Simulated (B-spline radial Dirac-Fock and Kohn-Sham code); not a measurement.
Neutral Rn. The calculation used Dirac partial waves in the static Dirac–Fock field with Furness–McCarthy exchange, no polarisation or absorption (a radial B-spline solver).

What should this plot look like? Integrated elastic and transport cross sections for electrons against energy.

The elastic and first transport cross sections are 25.2 and 23.5 bohr² at 54.9 eV, 5.15 and 0.419 bohr² at 5.39 keV and 0.946 and 0.00632 bohr² at 96.7 keV. Their ratio rises overall from 1.1 to 150 as the scattering turns forward. The model is rough under about 200 eV.

Here it is:

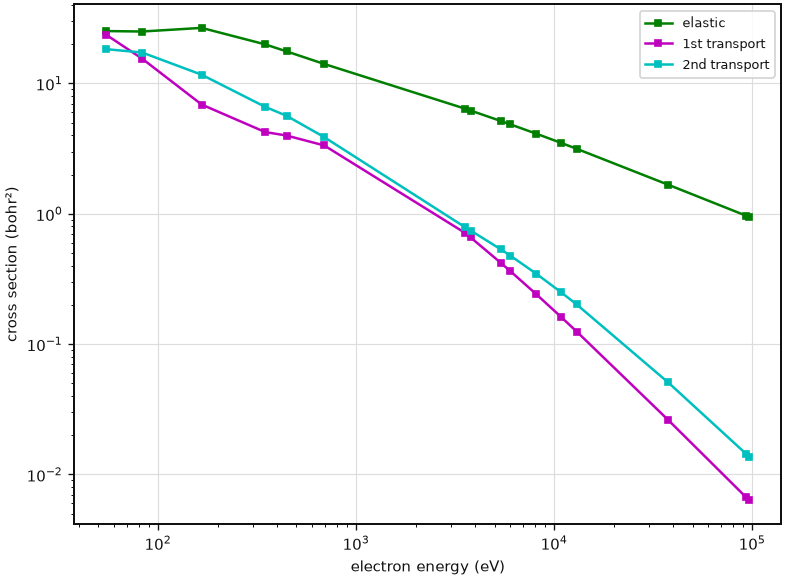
